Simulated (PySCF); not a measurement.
**Run report: CH3ClFGe, geometry relaxation**

System: CH3ClFGe, multiplicity 2.
Method: PBE0-D3(BJ)/def2-SVP geometry optimisation, gas phase (PySCF 2.14.0).

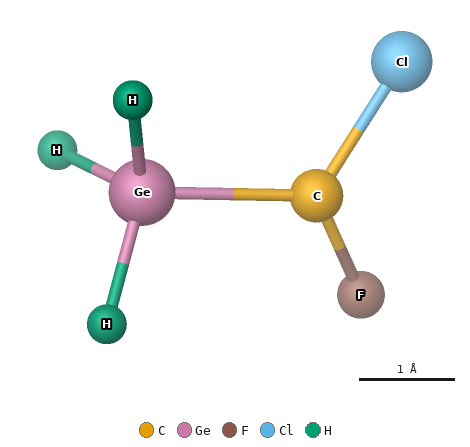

*The starting structure (ball-and-stick view, seen at a tilt). Sticks mark near contacts.*

Bond lengths as drawn: C–Cl 1.69 Å, C–F 1.39 Å, C–Ge 1.90 Å and Ge–H 1.49 to 1.50 Å.

The input
```
{"job": {"xc": "PBE0", "basis": "def2-SVP", "d3": "d3bj", "grid": 2, "kind": "geom", "shake": 0.01}, "charge": 0, "multiplicity": 2}
C     -0.576454     0.889217     0.075130
Ge     0.575476    -0.604168    -0.153905
F     -1.512727     1.176702    -0.912656
Cl    -1.115400     1.391977     1.596840
H      1.069980    -0.566634    -1.566252
H     -0.099803    -1.908631     0.106196
H      1.689547    -0.412467     0.831799
```

The first line tells a small driver script what to run in PySCF; the rest is the geometry in Å.

Machine: 1 CPU thread, shared host.

Run as:
```bash
OMP_NUM_THREADS=1 python <driver script> task.json out
```

What the program printed
```
step   0  E = -2675.80971866  max force = 0.037736
step   1  E = -2675.81394342  max force = 0.015583
step   2  E = -2675.81477886  max force = 0.002898
step   3  E = -2675.81486725  max force = 0.005045
step   4  E = -2675.81502884  max force = 0.002071
step   5  E = -2675.81506703  max force = 0.000653
step   6  E = -2675.81508120  max force = 0.000493
step   7  E = -2675.81508658  max force = 0.000625
step   8  E = -2675.81509487  max force = 0.000747
step   9  E = -2675.81510150  max force = 0.000492
step  10  E = -2675.81510521  max force = 0.000172
optimisation converged
```

Trajectory as extended XYZ (Å, eV, eV/Å), 11 frames, from step=0 to step=10
```
7
Properties=species:S:1:pos:R:3:forces:R:3 step=0 energy=-72812.49117
C    -0.5765    0.8892    0.0751   -1.9405   0.9034  -1.5534
Ge    0.5755   -0.6042   -0.1539    0.3462   0.0765  -0.1265
F    -1.5127    1.1767   -0.9127    1.4210  -0.4859   1.2379
Cl   -1.1154    1.3920    1.5968   -0.0794   0.1802   0.5142
H     1.0700   -0.5666   -1.5662    0.2596   0.0175  -0.6696
H    -0.0998   -1.9086    0.1062   -0.5155  -0.7641   0.1841
H     1.6896   -0.4125    0.8318    0.5084   0.0724   0.4134
7
Properties=species:S:1:pos:R:3:forces:R:3 step=1 energy=-72812.60613
C    -0.6709    0.9058    0.0221    0.7174  -0.2813   0.6624
Ge    0.6394   -0.5354   -0.1514    0.1665  -0.0878   0.0049
F    -1.6392    0.8657   -0.8556   -0.8013   0.1698  -0.6194
Cl   -1.1791    1.4361    1.5884    0.0185   0.0282  -0.0856
H     1.1404   -0.5186   -1.6135   -0.0495   0.0012   0.1697
H    -0.0508   -1.8944    0.1436    0.0777   0.1637  -0.0264
H     1.7910   -0.2929    0.8446   -0.1293   0.0062  -0.1056
7
Properties=species:S:1:pos:R:3:forces:R:3 step=2 energy=-72812.62887
C    -0.6795    0.8717    0.0449   -0.0443  -0.0608   0.0939
Ge    0.6455   -0.5512   -0.1525   -0.0682   0.0447   0.0598
F    -1.6521    0.8925   -0.8611   -0.0136   0.0665  -0.0265
Cl   -1.1887    1.4741    1.5822    0.1247  -0.0942  -0.1490
H     1.1396   -0.5134   -1.6053   -0.0090   0.0160   0.0046
H    -0.0211   -1.9115    0.1336    0.0160  -0.0040   0.0042
H     1.7871   -0.2960    0.8364   -0.0055   0.0318   0.0130
7
Properties=species:S:1:pos:R:3:forces:R:3 step=3 energy=-72812.63127
C    -0.6834    0.8686    0.0235   -0.1780  -0.0727  -0.1261
Ge    0.6377   -0.5514   -0.1507   -0.0414   0.0269  -0.0802
F    -1.6690    0.9242   -0.8768    0.2353   0.0389   0.2594
Cl   -1.1424    1.4245    1.5865   -0.0631   0.0448  -0.0491
H     1.1415   -0.5214   -1.5967    0.0344  -0.0201  -0.0560
H    -0.0176   -1.9110    0.1478   -0.0078  -0.0463   0.0182
H     1.7641   -0.2673    0.8446    0.0207   0.0285   0.0338
7
Properties=species:S:1:pos:R:3:forces:R:3 step=4 energy=-72812.63567
C    -0.6861    0.8566    0.0365   -0.1065  -0.0234  -0.0707
Ge    0.6361   -0.5580   -0.1545   -0.0116   0.0207  -0.0096
F    -1.6594    0.9337   -0.8688    0.0968   0.0219   0.0648
Cl   -1.1537    1.4445    1.5826    0.0013   0.0097   0.0149
H     1.1393   -0.5199   -1.6030    0.0049  -0.0101  -0.0149
H    -0.0071   -1.9256    0.1434    0.0045  -0.0226   0.0058
H     1.7617   -0.2650    0.8421    0.0105   0.0039   0.0097
7
Properties=species:S:1:pos:R:3:forces:R:3 step=5 energy=-72812.63671
C    -0.6906    0.8500    0.0408   -0.0248  -0.0197  -0.0336
Ge    0.6324   -0.5623   -0.1561    0.0000   0.0144   0.0077
F    -1.6525    0.9534   -0.8700    0.0267   0.0153  -0.0001
Cl   -1.1528    1.4455    1.5847   -0.0009   0.0038   0.0282
H     1.1357   -0.5234   -1.6056   -0.0068  -0.0048  -0.0007
H     0.0015   -1.9364    0.1441    0.0040  -0.0030   0.0017
H     1.7573   -0.2607    0.8403    0.0019  -0.0061  -0.0031
7
Properties=species:S:1:pos:R:3:forces:R:3 step=6 energy=-72812.63709
C    -0.6932    0.8456    0.0443    0.0251  -0.0069   0.0063
Ge    0.6285   -0.5659   -0.1568    0.0054   0.0032   0.0061
F    -1.6420    0.9776   -0.8741   -0.0122   0.0077  -0.0254
Cl   -1.1525    1.4411    1.5893   -0.0073  -0.0027   0.0157
H     1.1278   -0.5279   -1.6079   -0.0091  -0.0002   0.0023
H     0.0069   -1.9441    0.1467   -0.0012   0.0061   0.0018
H     1.7554   -0.2601    0.8366   -0.0007  -0.0073  -0.0067
7
Properties=species:S:1:pos:R:3:forces:R:3 step=7 energy=-72812.63724
C    -0.6922    0.8454    0.0470    0.0321   0.0066   0.0267
Ge    0.6269   -0.5674   -0.1568    0.0042  -0.0056  -0.0001
F    -1.6324    0.9929   -0.8772   -0.0198   0.0031  -0.0247
Cl   -1.1556    1.4351    1.5936   -0.0064  -0.0088  -0.0010
H     1.1200   -0.5307   -1.6101   -0.0065   0.0017   0.0020
H     0.0062   -1.9454    0.1494   -0.0030   0.0067   0.0027
H     1.7580   -0.2636    0.8323   -0.0007  -0.0038  -0.0056
7
Properties=species:S:1:pos:R:3:forces:R:3 step=8 energy=-72812.63747
C    -0.6871    0.8486    0.0520    0.0215   0.0235   0.0384
Ge    0.6252   -0.5689   -0.1573   -0.0015  -0.0156  -0.0098
F    -1.6154    1.0161   -0.8811   -0.0157  -0.0029  -0.0118
Cl   -1.1634    1.4211    1.6019   -0.0016  -0.0141  -0.0195
H     1.1054   -0.5350   -1.6148   -0.0004   0.0028   0.0010
H     0.0003   -1.9434    0.1549   -0.0030   0.0035   0.0036
H     1.7658   -0.2722    0.8227    0.0008   0.0028  -0.0019
7
Properties=species:S:1:pos:R:3:forces:R:3 step=9 energy=-72812.63764
C    -0.6812    0.8538    0.0558    0.0057   0.0227   0.0253
Ge    0.6246   -0.5692   -0.1587   -0.0059  -0.0149  -0.0111
F    -1.6038    1.0309   -0.8818   -0.0048  -0.0045   0.0010
Cl   -1.1699    1.4069    1.6089    0.0012  -0.0109  -0.0179
H     1.0950   -0.5379   -1.6193    0.0030   0.0019  -0.0002
H    -0.0067   -1.9393    0.1594   -0.0011   0.0002   0.0026
H     1.7729   -0.2789    0.8139    0.0019   0.0054   0.0004
7
Properties=species:S:1:pos:R:3:forces:R:3 step=10 energy=-72812.63775
C    -0.6763    0.8588    0.0586   -0.0035   0.0089   0.0037
Ge    0.6241   -0.5691   -0.1609   -0.0047  -0.0068  -0.0058
F    -1.5978    1.0397   -0.8800    0.0026  -0.0024   0.0063
Cl   -1.1734    1.3945    1.6148    0.0008  -0.0030  -0.0042
H     1.0888   -0.5397   -1.6232    0.0024   0.0006  -0.0008
H    -0.0122   -1.9356    0.1622    0.0006  -0.0010   0.0004
H     1.7777   -0.2823    0.8066    0.0017   0.0037   0.0005
```

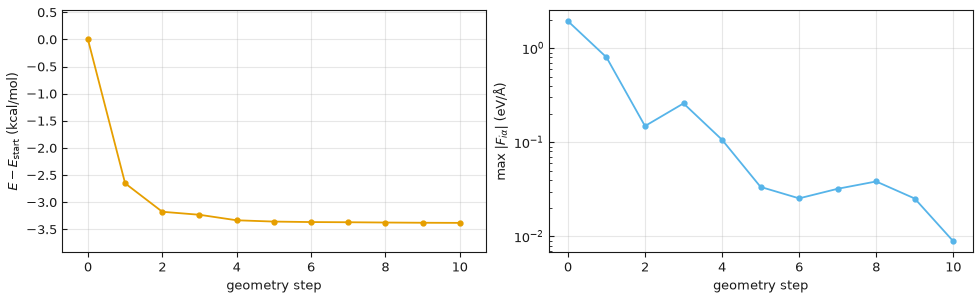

*Progress of the relaxation, step by step (steps are counted from 0).*

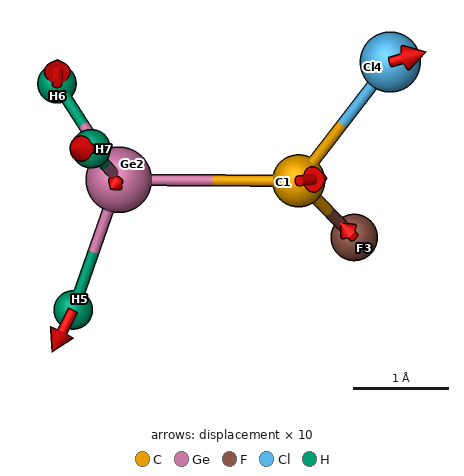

*The starting structure with the displacements as red arrows, magnified 10 times (ball-and-stick view, seen at a tilt). The two geometries are laid on each other by the best rigid fit.*

The energy falls by 3.38 kcal/mol in 10 geometry steps. Largest force component: 1.9 eV/Å at the start, 0.0089 eV/Å at the end. H5 moves most after the best rigid fit: 0.051 Å. By element the largest moves are H 0.051 Å, C 0.048 Å, Cl 0.042 Å, F 0.025 Å, Ge 0.017 Å. Among the contacts that change: C1–F3 1.391 → 1.328 Å, Ge2–H6 1.492 → 1.542 Å, C1–Ge2 1.900 → 1.944 Å, Ge2–H5 1.497 → 1.535 Å. Among the angles that change: C1–Ge2–H6 113.1° → 110.6°, F3–C1–Cl4 111.3° → 113.4°. (Atoms are counted from 1 in the order of the input.)

Results in brief

| quantity | value |
| --- | --- |
| outcome | converged |
| total energy | −2675.815105 hartree |
| ⟨S²⟩ | 0.755 |
| dipole moment | 1.34 D |
| point group | C1 |
| wall time | 59 s |
| peak memory | 0.47 GiB |

Hardware: one thread of Arm Neoverse V2. The machine was shared with other jobs.
